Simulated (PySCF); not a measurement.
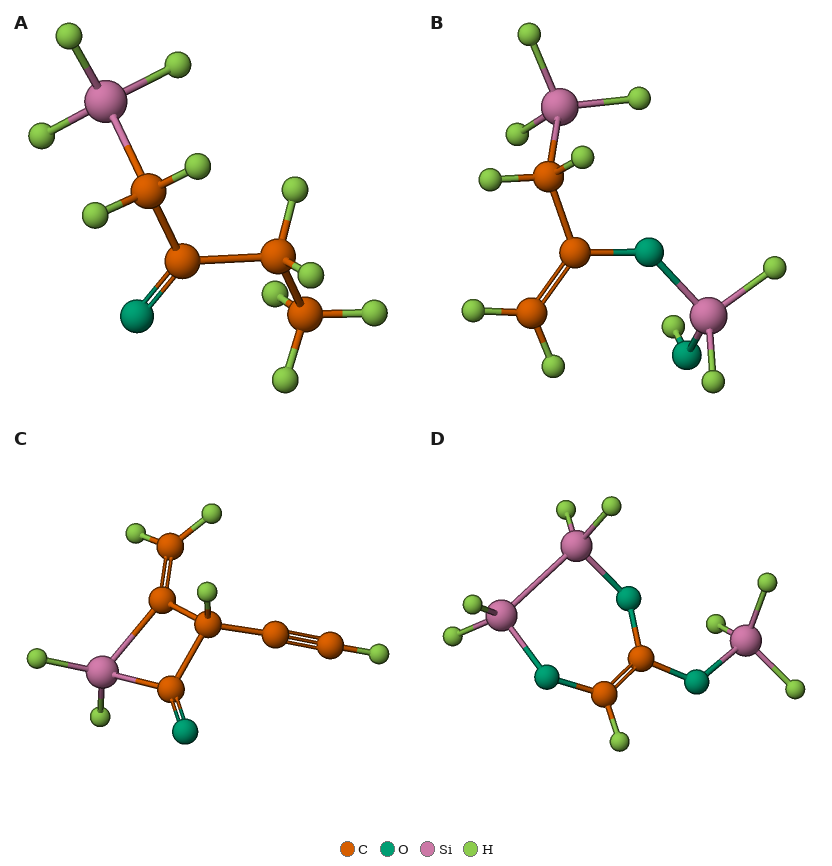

Source: calculation with PySCF.

```xyz
17
charge 0, multiplicity 1
C     0.5124   -0.7750    1.6534
C    -0.0089    0.0959    0.8012
C    -1.4196    0.5804    0.8447
Si   -2.3428    0.0512   -0.7401
O     0.6739    0.6212   -0.2488
Si    2.1981    0.4877   -0.8037
O     2.6266   -1.0177   -1.2401
H    -0.0677   -1.1616    2.4705
H     1.5287   -1.1132    1.5621
H    -1.4161    1.6705    0.8972
H    -1.9139    0.2040    1.7384
H    -2.2913   -1.4094   -0.8560
H    -3.7359    0.4903   -0.6137
H    -1.7358    0.6676   -1.9175
H     3.2217    0.7794    0.1857
H     2.0781    1.3981   -1.9325
H     2.0855   -1.5572   -1.8107
```

Question: Which picture belongs to the input above?

Answer: B. The file holds C3H10O2Si2, `C=C(C[SiH3])O[SiH2]O`.

Run times: 4 timed runs behind this (inputs of 14 to 17 atoms) took 70 s to 3.8 min of wall time each, on one thread of Intel Xeon at 2.5 GHz or Intel Xeon at 2.7 GHz. The hosts were shared, so the times are rough.
